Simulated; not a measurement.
**Run report: C₆H₅F, single-point calculation**

- system: C₆H₅F, SMILES Fc1ccccc1
- method: RPA (PBE)/cc-pVDZ, RKS

The geometry comes from this level: PBE0-D4/def2-TZVP.

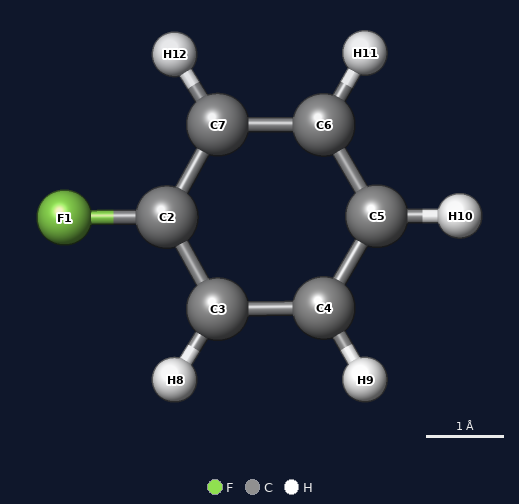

The structure (ball-and-stick view, seen on its broad side; atoms are numbered from 1 in the order of the input). Bond lengths as drawn: C–C 1.38 to 1.39 Å, C–F 1.34 Å and C–H 1.08 Å.

Input file
```yaml
crystal:
  periodic: [false, false, false]
  atoms:
    - {symbol: F, position_ang: [0.373400, -2.651880, -0.049000]}
    - {symbol: C, position_ang: [0.186660, -1.325620, -0.024490]}
    - {symbol: C, position_ang: [-0.745470, -0.799820, 0.848530]}
    - {symbol: C, position_ang: [-0.932320, 0.574350, 0.867240]}
    - {symbol: C, position_ang: [-0.196600, 1.396240, 0.025800]}
    - {symbol: C, position_ang: [0.733120, 0.840420, -0.841100]}
    - {symbol: C, position_ang: [0.932970, -0.531670, -0.873120]}
    - {symbol: H, position_ang: [-1.307140, -1.462390, 1.495210]}
    - {symbol: H, position_ang: [-1.659890, 1.003340, 1.546360]}
    - {symbol: H, position_ang: [-0.347620, 2.468730, 0.045610]}
    - {symbol: H, position_ang: [1.310500, 1.477900, -1.500520]}
    - {symbol: H, position_ang: [1.652380, -0.989580, -1.540520]}
basis:
  gaussian:
    orbitals: cc-pVDZ
hamiltonian:
  xc: {name: PBE}
correlation:
  method: rpa
accuracy: medium
```

Launched with:
```bash
dft run input.yaml --threads 1 --pin off --max-ram 3480MiB --events-out events.jsonl --progress --plain --runs-dir runs
```

What the program printed
```
Functional definition: PBE
  name "PBE"
  parameter kappa = 0.804
  parameter beta = 0.06672455060314922
  exchange = pbe_x(kappa = kappa, mu = beta*pi^2/3)
  correlation = pbe_c(beta = beta)
1135 factors; integrals over basis functions are off by at most 9.1e-4 eV
mean field evaluation 1: about -8999.6369 eV, gradient 6.1e1 eV
mean field evaluation 2: about -8999.6156 eV, gradient 6.1e1 eV
mean field evaluation 4: about -9008.9631 eV, gradient 2.0e1 eV
mean field evaluation 8: about -9009.8962 eV, gradient 9.3e-2 eV
mean field evaluation 16: about -9009.8956 eV, gradient 1.0e-5 eV
mean field -9009.89557305 eV, -331.1075551829 hartree, gradient 1.8e-6 eV, S^2 0.000000; 0 other end points of the search recorded, 0 dependent functions left out
7 core orbitals not correlated: weight in the atoms' cores, before any rotation towards them, 1.000 or more for the frozen orbitals, at most 0.000 for the correlated occupied ones
reference -8966.93523054 eV, -329.5287917154 hartree; 18, 18 occupied and 98, 98 virtual orbitals, 1135 factors
Total energy: -9006.91615739 eV, -330.9980636771 hartree
```

Results in brief

```json
{"quantity": "outcome", "value": "converged"}
{"quantity": "total energy", "value": "−330.998064 hartree"}
{"quantity": "SCF energy", "value": "−331.107556 hartree"}
{"quantity": "correlation energy", "value": "−1.469272 hartree"}
{"quantity": "basis functions", "value": "123"}
{"quantity": "SCF solution under orbital rotations", "value": "stable"}
{"quantity": "hardware", "value": "1 thread of Arm Neoverse V2, 24 GiB of memory available, shared host"}
{"quantity": "wall time", "value": "6 s"}
{"quantity": "peak memory", "value": "0.21 GiB"}
```
